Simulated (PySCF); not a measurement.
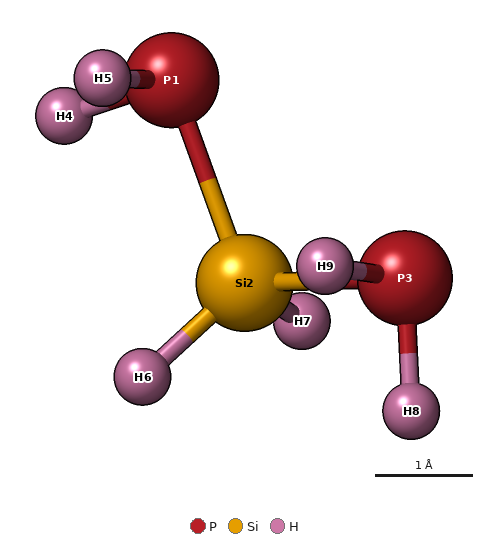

Figure 1. The structure (ball-and-stick view, seen at a tilt; atoms are numbered from 1 in the order of the input).

# Excited-state calculation of SiP$_{2}$H$_{6}$

System: SiP$_{2}$H$_{6}$, SMILES P[SiH2]P.
Method: TDDFT B97-D/cc-pVTZ, vertical, gas phase, core orbitals frozen in the response (PySCF 2.14.0).

The geometry comes from this level: GFN2-xTB. It belongs to a series of runs on one base structure; here: B97-D/cc-pVTZ; 12 states; grid level 3.

## The input
```
{"job": {"kind": "uv", "xc": "B97-D", "basis": "cc-pVTZ", "nstates": 12, "ntriplets": 0, "tda": false, "grid": 3}, "charge": 0, "multiplicity": 1}
P     -1.811277     0.373204    -0.714445
Si     0.008288    -0.630089     0.132553
P      1.808249     0.407681    -0.714432
H     -2.692224    -0.262187     0.139700
H     -1.737790     1.493306     0.095747
H      0.008812    -0.697879     1.603575
H      0.021656    -2.005639    -0.375540
H      2.700129    -0.203139     0.146218
H      1.707718     1.530736     0.088682
```

The first line tells a small driver script what to run in PySCF; the rest is the geometry in Å.

Launch command:
```bash
OMP_NUM_THREADS=1 python <driver script> task.json out
```

## Log
```
coarse grid: 8592 points
cycle   1  E = -975.8029523683  dE = -2.796e-02  |g| = 2.155e-01  |ddm| = 5.125e+00
cycle   2  E = -975.8049991548  dE = -2.047e-03  |g| = 2.091e-01  |ddm| = 1.286e+00
cycle   3  E = -975.8177728693  dE = -1.277e-02  |g| = 5.469e-02  |ddm| = 4.942e-01
cycle   4  E = -975.8186977096  dE = -9.248e-04  |g| = 2.033e-02  |ddm| = 1.422e-01
cycle   5  E = -975.8188691383  dE = -1.714e-04  |g| = 2.890e-03  |ddm| = 4.093e-02
cycle   6  E = -975.8188711840  dE = -2.046e-06  |g| = 1.496e-03  |ddm| = 7.922e-03
final grid: 116392 points
cycle   7  E = -975.8358571066  dE = -2.777e-05  |g| = 2.094e-03  |ddm| = 7.545e-02
cycle   8  E = -975.8358562205  dE =  8.862e-07  |g| = 2.396e-03  |ddm| = 8.647e-03
cycle   9  E = -975.8358584803  dE = -2.260e-06  |g| = 5.993e-04  |ddm| = 5.334e-03
cycle  10  E = -975.8358585894  dE = -1.091e-07  |g| = 1.244e-04  |ddm| = 1.155e-03
cycle  11  E = -975.8358585941  dE = -4.746e-09  |g| = 4.682e-05  |ddm| = 2.797e-04
cycle  12  E = -975.8358585950  dE = -8.718e-10  |g| = 1.439e-05  |ddm| = 1.231e-04
```

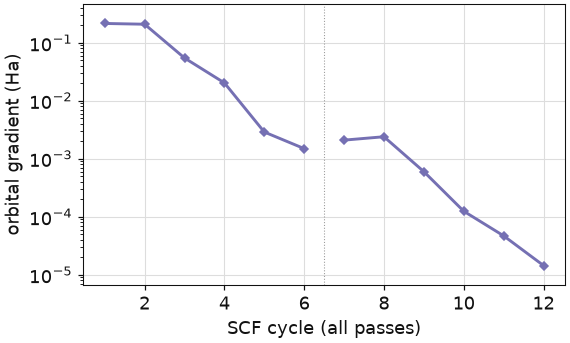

Figure 2. Convergence of the self-consistent field: orbital gradient against the SCF cycle. The dotted line marks the change from a coarse to the final integration grid. The first 6 cycles use a coarse grid, the final grid takes over at cycle 7, and the field converges after 12 cycles in all.

```
converged SCF energy = -975.8358585950

Static polarisability (au): isotropic 81.187, principal 65.961 77.241 100.360

Singlet excitations
state   eV       nm        f      main configurations
  1   5.8905    210.5   0.01311   H->L 0.96
  2   5.9267    209.2   0.00064   H-1->L 0.98
  3   6.0134    206.2   0.00001   H->L+2 0.64, H-1->L+1 0.35
  4   6.0561    204.7   0.00376   H->L+1 0.64, H-1->L+2 0.33
  5   6.3325    195.8   0.08643   H-1->L+1 0.46, H->L+2 0.24, H-1->L+3 0.20
  6   6.3473    195.3   0.01855   H->L+3 0.40, H-1->L+2 0.34, H->L+1 0.17
  7   6.5248    190.0   0.07977   H->L+3 0.57, H-1->L+2 0.26, H->L+1 0.10
  8   6.5497    189.3   0.11038   H-1->L+3 0.77, H-1->L+1 0.09, H->L+2 0.08
  9   7.0746    175.3   0.04013   H->L+4 0.82
 10   7.1379    173.7   0.02051   H->L+5 0.61, H-1->L+4 0.30
 11   7.1533    173.3   0.00066   H-1->L+5 0.90
 12   7.1929    172.4   0.04357   H-1->L+4 0.50, H->L+5 0.28
```

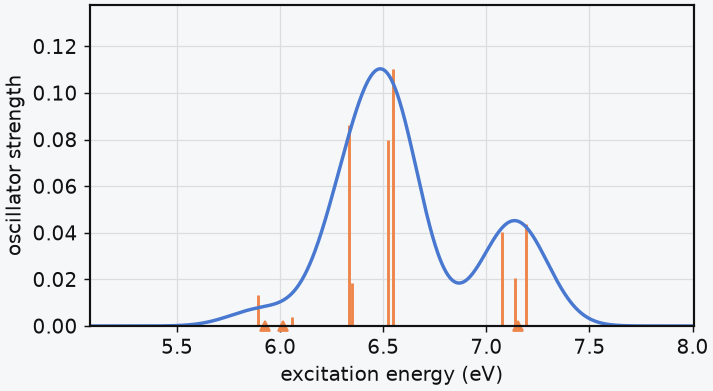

Figure 3. Computed excitations as sticks (degenerate states added up, dark ones marked on the axis), with a Gaussian envelope of 0.35 eV full width at half maximum, scaled to the tallest. Of the 12 states the lowest lies at 5.89 eV (f = 0.013); the strongest line is at 6.55 eV, or 189 nm (f = 0.110).

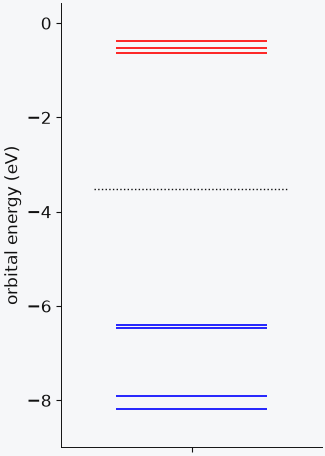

Figure 4. Orbital energies near the frontier; the dotted line parts filled from empty levels, and levels within 0.02 eV of each other stand side by side. Highest filled −6.40 eV, lowest empty −0.63 eV, 5.77 eV apart.

## Summary

- outcome: converged
- total energy: −975.835859 hartree
- HOMO: −6.40 eV
- LUMO: −0.63 eV
- dipole moment: 1.29 D
- mean polarisability: 81.19 a.u.
- lowest excitation: 5.89 eV
- hardware: 1 CPU thread, shared host
- wall time: 50 s
- peak memory: 0.82 GiB

Settings chosen away from the usual ones: B97-D/cc-pVTZ; 12 states; grid level 3.
